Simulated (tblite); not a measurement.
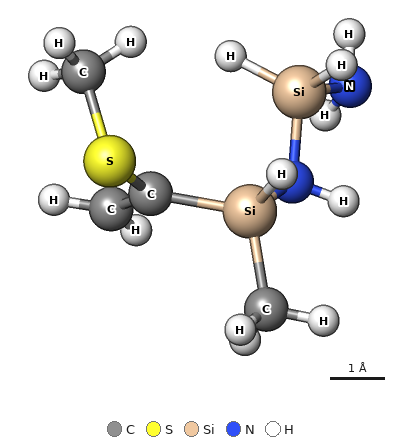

Fig. 1: The input geometry (ball-and-stick view, seen at a tilt). Bond lengths as drawn: C–C 1.36 Å, C–H 1.07 to 1.10 Å, C–S 1.73 to 1.82 Å, C–Si 1.86 to 1.88 Å, H–N 1.01 to 1.03 Å, H–Si 1.47 to 1.49 Å and N–Si 1.68 to 1.70 Å.

# Geometry relaxation, with input and output: C4H14N2SSi2 (part 1 of 4)

C4H14N2SSi2, computed with GFN2-xTB geometry optimisation, gas phase (tblite 0.8.0).

It belongs to a series of runs on one base structure; here: NH inserted into a Si-Si bond.

The input:
```
{"job": {"kind": "relax", "xc": "GFN2-xTB", "basis": "xTB"}, "charge": 0, "multiplicity": 1}
C      2.197700     0.188800     0.360100
C      1.351800    -0.088900    -0.663500
S      1.695100     0.473700    -2.263700
C      1.441100     2.264700    -2.057200
Si    -0.171400    -1.169000    -0.456100
C      0.333400    -2.955300    -0.331100
N     -1.042300    -0.728900     0.930700
Si    -1.883600     0.698800     0.681200
N     -2.706000     0.682700     2.149900
H      2.001900    -0.171900     1.374000
H      3.081800     0.787500     0.218400
H      0.428800     2.462700    -1.682500
H      1.566300     2.758000    -3.002500
H      2.177100     2.667300    -1.349800
H     -1.075600    -1.037200    -1.632600
H      0.881900    -3.271400    -1.209600
H     -0.535700    -3.599600    -0.219000
H      0.984800    -3.122700     0.538700
H     -1.741400    -1.439700     1.134200
H     -2.875100     0.589500    -0.400200
H     -1.010800     1.879200     0.667400
H     -2.012900     0.541300     2.873100
H     -3.091700     1.617300     2.329600
```

The first line tells a small driver script what to run in tblite; the rest is the geometry in Å.

Machine: 1 CPU thread, shared host.

Run as:
```bash
OMP_NUM_THREADS=1 python <driver script> task.json out
```

Log:
```
step      E/eV     max force
  0    -768.29517    2.673
  1    -768.50127    1.647
  2    -768.56625    0.886
  3    -768.63304    0.652
  4    -768.73268    1.027
  5    -768.82017    0.731
  6    -768.89160    0.500
  7    -768.94123    0.360
  8    -768.97137    0.315
  9    -768.99083    0.316
 10    -769.00108    0.324
 11    -769.01049    0.297
 12    -769.02152    0.237
 13    -769.03331    0.245
 14    -769.04325    0.220
 15    -769.05023    0.226
 16    -769.05495    0.183
 17    -769.05866    0.160
 18    -769.06154    0.118
 19    -769.06353    0.107
 20    -769.06504    0.100
 21    -769.06642    0.086
 22    -769.06774    0.073
 23    -769.06885    0.057
 24    -769.06968    0.059
 25    -769.07043    0.061
 26    -769.07125    0.076
 27    -769.07217    0.061
 28    -769.07312    0.072
 29    -769.07399    0.070
 30    -769.07479    0.077
 31    -769.07555    0.069
 32    -769.07626    0.053
 33    -769.07690    0.052
 34    -769.07752    0.084
 35    -769.07823    0.102
 36    -769.07907    0.088
 37    -769.07999    0.071
 38    -769.08082    0.064
 39    -769.08141    0.050
 40    -769.08180    0.054
 41    -769.08214    0.048
 42    -769.08253    0.045
 43    -769.08297    0.054
 44    -769.08341    0.055
 45    -769.08377    0.050
 46    -769.08402    0.033
 47    -769.08421    0.032
 48    -769.08441    0.042
 49    -769.08465    0.039
 50    -769.08491    0.046
 51    -769.08517    0.041
 52    -769.08543    0.044
 53    -769.08569    0.048
 54    -769.08595    0.035
 55    -769.08617    0.032
 56    -769.08632    0.024
 57    -769.08645    0.029
 58    -769.08662    0.031
 59    -769.08687    0.043
 60    -769.08717    0.042
 61    -769.08744    0.033
 62    -769.08766    0.040
 63    -769.08790    0.045
 64    -769.08826    0.056
 65    -769.08872    0.056
 66    -769.08912    0.044
 67    -769.08941    0.031
 68    -769.08968    0.039
 69    -769.09005    0.043
 70    -769.09052    0.042
 71    -769.09095    0.041
 72    -769.09128    0.035
 73    -769.09160    0.041
 74    -769.09198    0.049
 75    -769.09237    0.040
 76    -769.09267    0.032
 77    -769.09290    0.041
 78    -769.09314    0.040
 79    -769.09350    0.052
 80    -769.09402    0.051
 81    -769.09453    0.042
 82    -769.09484    0.036
 83    -769.09506    0.030
 84    -769.09528    0.034
 85    -769.09562    0.048
 86    -769.09621    0.062
 87    -769.09698    0.078
 88    -769.09759    0.061
 89    -769.09815    0.078
 90    -769.09861    0.044
 91    -769.09917    0.061
 92    -769.09960    0.052
 93    -769.10015    0.084
 94    -769.10048    0.046
 95    -769.10076    0.038
 96    -769.10123    0.056
 97    -769.10174    0.062
 98    -769.10222    0.044
 99    -769.10262    0.046
100    -769.10297    0.045
101    -769.10340    0.071
102    -769.10403    0.063
103    -769.10547    0.083
104    -769.10660    0.086
105    -769.10830    0.100
106    -769.11001    0.117
107    -769.11190    0.171
108    -769.11554    0.125
109    -769.12048    0.153
110    -769.12342    0.122
111    -769.12490    0.191
112    -769.12697    0.100
113    -769.12911    0.094
114    -769.13176    0.147
115    -769.13447    0.123
116    -769.13649    0.131
117    -769.13856    0.109
118    -769.14044    0.144
119    -769.14285    0.157
120    -769.14605    0.130
121    -769.14891    0.093
122    -769.15055    0.099
123    -769.15305    0.117
124    -769.15498    0.107
125    -769.15751    0.121
126    -769.16130    0.162
127    -769.16451    0.134
128    -769.16706    0.139
129    -769.16922    0.112
130    -769.17170    0.096
131    -769.17314    0.075
132    -769.17566    0.113
133    -769.17906    0.111
134    -769.18137    0.120
135    -769.18282    0.125
136    -769.18384    0.088
137    -769.18487    0.076
138    -769.18592    0.072
139    -769.18660    0.069
140    -769.18731    0.048
141    -769.18805    0.051
142    -769.18869    0.048
143    -769.18926    0.055
144    -769.18976    0.050
145    -769.19023    0.045
146    -769.19064    0.057
147    -769.19106    0.061
148    -769.19160    0.062
149    -769.19233    0.075
150    -769.19323    0.062
151    -769.19406    0.067
152    -769.19466    0.058
153    -769.19504    0.051
154    -769.19540    0.039
155    -769.19579    0.044
156    -769.19614    0.046
157    -769.19652    0.043
158    -769.19696    0.048
159    -769.19745    0.053
160    -769.19796    0.055
161    -769.19848    0.053
162    -769.19900    0.052
163    -769.19949    0.057
164    -769.19994    0.051
165    -769.20028    0.047
166    -769.20059    0.049
167    -769.20088    0.045
168    -769.20116    0.030
169    -769.20140    0.030
170    -769.20163    0.029
171    -769.20188    0.032
172    -769.20216    0.033
173    -769.20241    0.030
174    -769.20261    0.028
175    -769.20276    0.027
176    -769.20292    0.027
177    -769.20311    0.026
178    -769.20331    0.025
179    -769.20341    0.015
180    -769.20347    0.015
181    -769.20352    0.014
182    -769.20358    0.014
183    -769.20363    0.013
184    -769.20367    0.011
185    -769.20370    0.012
186    -769.20372    0.011
187    -769.20374    0.010
188    -769.20376    0.010
189    -769.20379    0.012
190    -769.20381    0.011
191    -769.20383    0.010
```

Trajectory as extended XYZ (Å, eV, eV/Å), 36 of the 192 frames kept, from step=0 to step=191:
```
23
Properties=species:S:1:pos:R:3:forces:R:3 step=0 energy=-768.29517
C     2.1977    0.1888    0.3601   -1.0670  -0.3910  -0.7830
C     1.3518   -0.0889   -0.6635    0.8180  -0.0080   2.5450
S     1.6951    0.4737   -2.2637    0.1850   0.4600  -1.3110
C     1.4411    2.2647   -2.0572   -0.0840   0.3220   0.8140
Si   -0.1714   -1.1690   -0.4561    0.3430  -0.3590  -1.5040
C     0.3334   -2.9553   -0.3311    0.3930  -0.7520   0.4890
N    -1.0423   -0.7289    0.9307    0.3030  -1.5190   0.3430
Si   -1.8836    0.6988    0.6812   -0.6240   1.7570  -1.1040
N    -2.7060    0.6827    2.1499   -0.9700   1.4980   1.6190
H     2.0019   -0.1719    1.3740    0.0150   0.2040  -0.5550
H     3.0818    0.7875    0.2184    0.0710   0.0200   0.0100
H     0.4288    2.4627   -1.6825    0.2550  -0.1840  -0.0750
H     1.5663    2.7580   -3.0025    0.0860  -0.0490  -0.4250
H     2.1771    2.6673   -1.3498   -0.1980  -0.1580  -0.1540
H    -1.0756   -1.0372   -1.6326    0.3420   0.0490  -0.0100
H     0.8819   -3.2714   -1.2096   -0.0120  -0.0330  -0.0200
H    -0.5357   -3.5996   -0.2190    0.1170  -0.0060  -0.0340
H     0.9848   -3.1227    0.5387   -0.2360   0.0030  -0.3140
H    -1.7414   -1.4397    1.1342    0.4300  -0.0050   0.3570
H    -2.8751    0.5895   -0.4002    0.1570   0.2920   0.0850
H    -1.0108    1.8792    0.6674    0.1750  -0.1550  -0.4660
H    -2.0129    0.5413    2.8731   -0.2770  -0.2210   0.3400
H    -3.0917    1.6173    2.3296   -0.2200  -0.7620   0.1550
23
Properties=species:S:1:pos:R:3:forces:R:3 step=5 energy=-768.82017
C     2.1988    0.2038    0.3636   -0.4610  -0.2190  -0.5240
C     1.3626   -0.0994   -0.6212    0.2370   0.0810  -0.3960
S     1.7004    0.5174   -2.3116   -0.0010  -0.3360   0.4850
C     1.4416    2.2941   -2.0458    0.0130  -0.1730   0.1180
Si   -0.1519   -1.2354   -0.5546   -0.0440   0.4260   0.4430
C     0.3621   -3.0247   -0.3292   -0.0510   0.1590  -0.0120
N    -1.0519   -0.7486    0.8476   -0.4730  -0.2290  -0.0260
Si   -1.9253    0.7492    0.7132    0.1900   0.1210  -0.2950
N    -2.7343    0.7816    2.2281   -0.1180   0.3990   0.1480
H     1.9938   -0.1564    1.3508   -0.0010  -0.0220   0.2410
H     3.0866    0.7883    0.2198    0.1370   0.1840   0.0000
H     0.4313    2.4404   -1.6741    0.0190   0.0940  -0.0250
H     1.5735    2.7395   -3.0231   -0.0080   0.1910   0.0030
H     2.1781    2.6608   -1.3363   -0.0450   0.0880  -0.0640
H    -1.0268   -1.0235   -1.7020    0.1230  -0.0470  -0.3780
H     0.8986   -3.3146   -1.2190    0.1380  -0.3500   0.0150
H    -0.5267   -3.6313   -0.2195    0.0810  -0.2320  -0.0090
H     0.9922   -3.1451    0.5453    0.0130  -0.1290  -0.0950
H    -1.6756   -1.4756    1.2128    0.5690   0.3670  -0.0950
H    -2.8784    0.6600   -0.4129    0.0630   0.2540   0.2970
H    -0.9597    1.8713    0.5614   -0.1650  -0.3340  -0.1330
H    -2.0824    0.5180    2.9605   -0.4430   0.2190   0.1300
H    -3.2115    1.6574    2.4360    0.2270  -0.5110   0.1700
23
Properties=species:S:1:pos:R:3:forces:R:3 step=11 energy=-769.01049
C     2.1849    0.1982    0.3390   -0.1010  -0.0370  -0.0850
C     1.3728   -0.1225   -0.6544    0.0590   0.0190  -0.1100
S     1.7214    0.5017   -2.3095    0.0250   0.0250   0.0640
C     1.4467    2.2815   -2.0388    0.0090   0.0200   0.0030
Si   -0.1555   -1.2374   -0.5797    0.0340  -0.1080   0.0380
C     0.3684   -3.0445   -0.3456    0.0030  -0.0680   0.0230
N    -1.1112   -0.7315    0.7684    0.1190  -0.0310   0.0010
Si   -1.9435    0.7876    0.7358    0.0170  -0.0650   0.0100
N    -2.7311    0.8606    2.2609   -0.1020  -0.0640   0.1110
H     1.9840   -0.1412    1.3385   -0.0540  -0.0570   0.1090
H     3.0672    0.8048    0.2169    0.0300   0.0900  -0.0660
H     0.4368    2.4455   -1.6737   -0.0090  -0.0560   0.0090
H     1.5732    2.7535   -3.0067    0.0060   0.0230  -0.0330
H     2.1735    2.6780   -1.3369    0.0220  -0.0370   0.0230
H    -0.9301   -1.0360   -1.8111    0.0860  -0.0670  -0.0940
H     0.9260   -3.4061   -1.2011    0.0150   0.0570  -0.0720
H    -0.4929   -3.6912   -0.2260   -0.0840   0.0000  -0.0080
H     0.9991   -3.1830    0.5257    0.0210   0.0770   0.0610
H    -1.5545   -1.4731    1.2849   -0.0050   0.0780   0.0560
H    -2.9038    0.7791   -0.3617   -0.2600   0.1310   0.0600
H    -0.9356    1.8126    0.4635    0.1080   0.0800   0.0540
H    -2.2166    0.5380    3.0624    0.0920  -0.0940   0.0530
H    -3.2840    1.6524    2.5389   -0.0290   0.0850  -0.2060
23
Properties=species:S:1:pos:R:3:forces:R:3 step=16 energy=-769.05495
C     2.1701    0.1914    0.3286    0.0450   0.0730   0.0490
C     1.3808   -0.1416   -0.6779   -0.0370  -0.0120   0.0650
S     1.7456    0.5019   -2.3138    0.0000   0.0610  -0.0960
C     1.4520    2.2796   -2.0370    0.0090   0.0290  -0.0070
Si   -0.1476   -1.2560   -0.5865   -0.0070  -0.0230  -0.0990
C     0.3680   -3.0627   -0.3457    0.0110   0.0220   0.0070
N    -1.0943   -0.7202    0.7609   -0.0540   0.0110  -0.0940
Si   -1.9495    0.7905    0.7432    0.0170   0.0040   0.0280
N    -2.7426    0.8415    2.2749    0.0460  -0.0370  -0.1030
H     1.9666   -0.1471    1.3342    0.0020   0.0120  -0.1030
H     3.0368    0.8256    0.1982   -0.0300  -0.0180   0.0540
H     0.4395    2.4319   -1.6730    0.0090  -0.0640   0.0250
H     1.5733    2.7677   -2.9990    0.0160  -0.0460  -0.0140
H     2.1769    2.6750   -1.3328    0.0050  -0.0160   0.0400
H    -0.8581   -1.0756   -1.8635   -0.0200  -0.0440   0.0400
H     0.9326   -3.4139   -1.2037   -0.0260   0.0220   0.0270
H    -0.4982   -3.7073   -0.2313    0.0500   0.0150   0.0260
H     1.0010   -3.1723    0.5293   -0.0340  -0.0620   0.0200
H    -1.5212   -1.4421    1.3205    0.0390   0.0370  -0.0420
H    -2.9958    0.8641   -0.2912    0.0600   0.0160   0.1720
H    -0.9128    1.8037    0.4727   -0.0800  -0.0310   0.0640
H    -2.2401    0.5333    3.0947   -0.0320   0.0740  -0.0920
H    -3.2880    1.6596    2.4881    0.0110  -0.0240   0.0340
23
Properties=species:S:1:pos:R:3:forces:R:3 step=22 energy=-769.06774
C     2.1643    0.2016    0.3223   -0.0100  -0.0020  -0.0110
C     1.3819   -0.1393   -0.6881    0.0410   0.0020  -0.0280
S     1.7525    0.5069   -2.3283    0.0050  -0.0310   0.0420
C     1.4573    2.2784   -2.0346   -0.0010  -0.0040   0.0020
Si   -0.1419   -1.2650   -0.6073    0.0450   0.0570   0.0060
C     0.3711   -3.0647   -0.3401    0.0170  -0.0440   0.0120
N    -1.1017   -0.7197    0.7238   -0.0450   0.0100   0.0190
Si   -1.9434    0.7930    0.7492   -0.0230   0.0560   0.0000
N    -2.7509    0.8336    2.2698    0.0140   0.0010   0.0270
H     1.9575   -0.1493    1.3213   -0.0120   0.0180  -0.0340
H     3.0299    0.8391    0.2069   -0.0370  -0.0070   0.0120
H     0.4439    2.4126   -1.6668   -0.0020  -0.0040   0.0000
H     1.5774    2.7650   -2.9968    0.0000   0.0280   0.0040
H     2.1776    2.6712   -1.3234    0.0060  -0.0170  -0.0020
H    -0.8483   -1.1021   -1.8820   -0.0530  -0.0210  -0.0460
H     0.9331   -3.4158   -1.1972    0.0410  -0.0300  -0.0170
H    -0.4910   -3.7112   -0.2259   -0.0580  -0.0070   0.0010
H     0.9958   -3.1872    0.5373    0.0330   0.0120   0.0410
H    -1.4960   -1.4284    1.3204    0.0180  -0.0270  -0.0420
H    -3.0223    0.9002   -0.2339   -0.0050   0.0060  -0.0330
H    -0.9127    1.8072    0.4909    0.0020   0.0250   0.0340
H    -2.2463    0.5452    3.0927    0.0250   0.0120   0.0100
H    -3.2929    1.6557    2.4794   -0.0010  -0.0350   0.0020
23
Properties=species:S:1:pos:R:3:forces:R:3 step=27 energy=-769.07217
C     2.1607    0.2064    0.3177   -0.0340  -0.0160  -0.0220
C     1.3886   -0.1406   -0.6980   -0.0150  -0.0170  -0.0230
S     1.7598    0.5038   -2.3347    0.0110   0.0210  -0.0130
C     1.4598    2.2742   -2.0337    0.0040   0.0070   0.0000
Si   -0.1372   -1.2633   -0.6170   -0.0200  -0.0570  -0.0110
C     0.3755   -3.0691   -0.3346   -0.0080   0.0380  -0.0060
N    -1.1128   -0.7139    0.7040    0.0430  -0.0250  -0.0270
Si   -1.9465    0.8045    0.7508    0.0130  -0.0480  -0.0140
N    -2.7481    0.8276    2.2744    0.0050   0.0090   0.0250
H     1.9461   -0.1465    1.3117   -0.0280  -0.0070   0.0510
H     3.0219    0.8484    0.2150    0.0180   0.0280  -0.0210
H     0.4461    2.4041   -1.6648    0.0020  -0.0090   0.0010
H     1.5788    2.7715   -2.9905    0.0000   0.0050  -0.0080
H     2.1797    2.6637   -1.3206    0.0060  -0.0150   0.0090
H    -0.8613   -1.1215   -1.8908    0.0350  -0.0090   0.0270
H     0.9424   -3.4264   -1.1888   -0.0140  -0.0130   0.0380
H    -0.4966   -3.7070   -0.2237    0.0430   0.0220   0.0000
H     0.9983   -3.1910    0.5473   -0.0390   0.0240  -0.0200
H    -1.4846   -1.4340    1.3021   -0.0270   0.0470  -0.0200
H    -3.0315    0.9145   -0.2264    0.0210   0.0270  -0.0270
H    -0.9125    1.8229    0.5145   -0.0190   0.0030   0.0110
H    -2.2327    0.5544    3.0956    0.0250   0.0040   0.0180
H    -3.2987    1.6442    2.4801   -0.0240  -0.0180   0.0310
23
Properties=species:S:1:pos:R:3:forces:R:3 step=33 energy=-769.07690
C     2.1460    0.2078    0.3100    0.0120   0.0250   0.0140
C     1.3930   -0.1481   -0.7170   -0.0290   0.0030   0.0160
S     1.7734    0.5051   -2.3471    0.0040   0.0050  -0.0280
C     1.4650    2.2718   -2.0328    0.0040  -0.0080   0.0010
Si   -0.1301   -1.2712   -0.6363   -0.0460  -0.0010  -0.0060
C     0.3797   -3.0694   -0.3304   -0.0050  -0.0190   0.0100
N    -1.1122   -0.7102    0.6749   -0.0070   0.0470   0.0200
Si   -1.9483    0.8062    0.7536   -0.0010   0.0430   0.0160
N    -2.7364    0.8221    2.2877    0.0140  -0.0420  -0.0240
H     1.9210   -0.1401    1.3058   -0.0140   0.0020  -0.0310
H     3.0021    0.8600    0.2145   -0.0050  -0.0050   0.0010
H     0.4507    2.3906   -1.6618    0.0060   0.0020   0.0040
H     1.5806    2.7820   -2.9840    0.0080  -0.0140   0.0140
H     2.1845    2.6506   -1.3138   -0.0040   0.0200  -0.0020
H    -0.8598   -1.1489   -1.9047    0.0210   0.0090  -0.0410
H     0.9534   -3.4480   -1.1692    0.0110   0.0080  -0.0010
H    -0.4946   -3.7012   -0.2191   -0.0150  -0.0200   0.0110
H     0.9888   -3.1803    0.5606    0.0030   0.0170   0.0240
H    -1.4851   -1.4238    1.2774   -0.0260  -0.0370   0.0130
H    -3.0292    0.9473   -0.2273    0.0320  -0.0090   0.0210
H    -0.9222    1.8382    0.5442    0.0130  -0.0020  -0.0140
H    -2.2080    0.5692    3.1077    0.0200   0.0010  -0.0120
H    -3.3170    1.6173    2.4967    0.0030  -0.0250  -0.0050
```

The GFN2-xTB geometry optimisation behind this (23 atoms in its input) took 9.2 s of wall time on one thread of Intel Xeon at 2.5 GHz, with a peak memory of 0.18 GiB. The machine was shared, so the time is rough.
